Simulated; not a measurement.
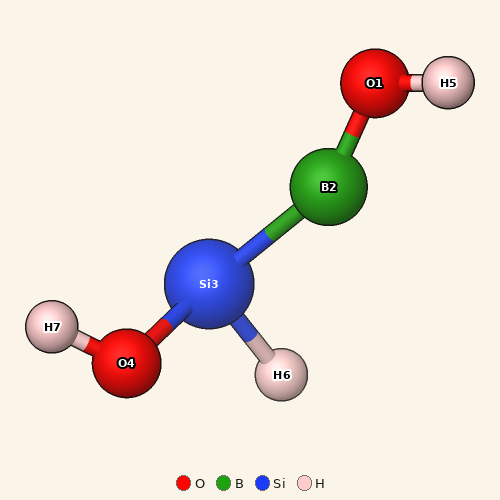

The system is BH₃O₂Si (SMILES OB=[SiH]O) with the probe HF; the picture shows it without the atoms that are moved over the map. The probe is moved over a plane parallel to the molecule's main plane, 2.99 Å above it. First axis: x of the probe's H atom. Second axis: y of the probe's H atom. Nothing is relaxed (molecule and probe rigid, the probe upright with H nearest the plane). The scan uses an 11 × 9 grid. All energies are given in kJ/mol relative to the lowest grid point. The calculation used an electronic-structure code, RKS PBE0-D4/def2-SVPD.

Range: x of the probe's H atom from −3.70 to 3.70 Å; y of the probe's H atom from −2.96 to 2.96 Å.

Question: What landscape does the calculation give?

Answer: The lowest grid point is at x of the probe's H atom = −0.74 Å, y of the probe's H atom = 1.48 Å. The bottom of the well lies between grid points, at about x of the probe's H atom = −0.47 Å, y of the probe's H atom = 1.17 Å, about 1.1 kJ/mol lower on the interpolated surface. It is the only kind of minimum in the scanned range. The highest grid point, x of the probe's H atom = −2.22 Å, y of the probe's H atom = −1.48 Å, lies 31.1 kJ/mol above the lowest. Fitted over the points near the minimum, the curvatures are about 0.13 and 0.17 eV/Å² along the soft and the stiff direction.

```
y of the probe's H atom ↓, x of the probe's H atom →  −3.70  −2.96  −2.22  −1.48  −0.74  0.00  0.74  1.48  2.22  2.96  3.70
                                                2.96   20.9   19.2   16.7   14.0   12.5  13.4  16.1  19.1  21.2  22.5  23.4
                                                2.22   20.4   18.1   14.0    8.8    5.5   6.8  11.7  16.6  19.7  21.7  23.0
                                                1.48   20.5   18.1   13.0    5.5    0.0   1.3   7.8  14.2  18.0  20.3  22.3
                                                0.74   21.8   20.5   16.1    8.0    1.1   1.4   7.6  13.4  16.5  18.9  21.6
                                                0.00   24.4   25.7   23.5   16.3    9.4   8.2  11.6  14.7  16.1  18.4  21.5
                                               −0.74   27.0   30.4   30.2   24.6   18.5  16.4  17.1  17.6  17.8  19.7  22.4
                                               −1.48   27.4   30.6   31.1   27.4   23.2  21.4  21.0  20.7  20.7  22.1  23.9
                                               −2.22   26.0   27.8   28.2   26.3   24.2  23.4  23.1  23.0  23.2  24.1  25.1
                                               −2.96   24.7   25.4   25.5   24.8   24.1  23.9  24.0  24.2  24.5  25.0  25.5
```

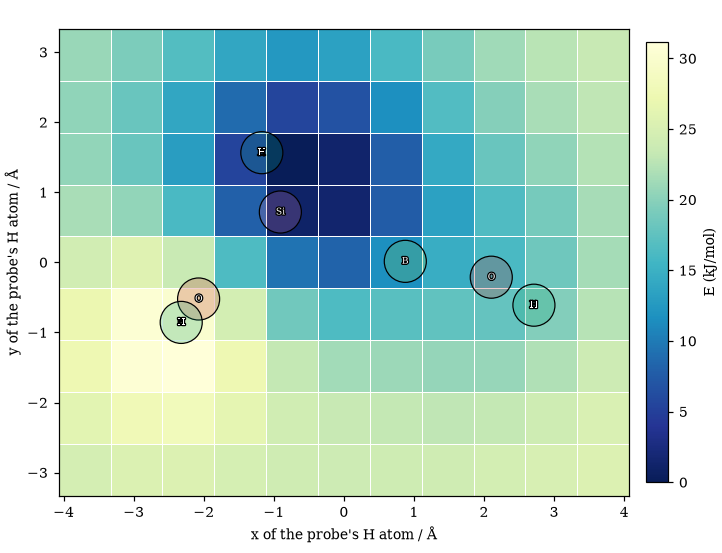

In the figure: one coloured cell a grid point, labelled circles for the molecule's atoms, projected on the plane.

The whole map (99 points run) took 13 min on 1 thread of Arm Neoverse V1, on a shared host.
